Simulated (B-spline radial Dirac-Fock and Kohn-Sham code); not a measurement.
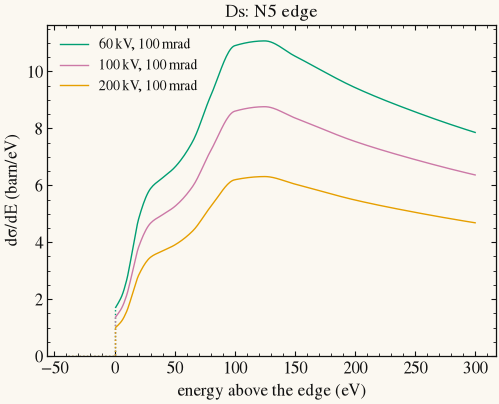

**Figure.** Energy-differential cross section of an inner-shell edge in electron energy loss, for the beam voltage and collection angle in the key. System: the darmstadtium atom, N5 (4d5/2) edge at 1424.2 eV (a computed orbital energy). Computed with a B-spline radial code: the first Born approximation on oscillator strengths in a Dirac–Hartree–Slater potential with a Latter tail, continuum alone (no white lines or fine structure).

Summarise the result.

The spectrum shows a delayed maximum about 120 eV above the edge: 1.7 b/eV just above threshold, 11 b/eV at most and 7.9 b/eV 300 eV higher, for 60 kV, 100 mrad. Integrated over the first 100 eV that is 670 b. For 100 kV, 100 mrad the peak is 8.8 b/eV. For 200 kV, 100 mrad the peak is 6.3 b/eV.
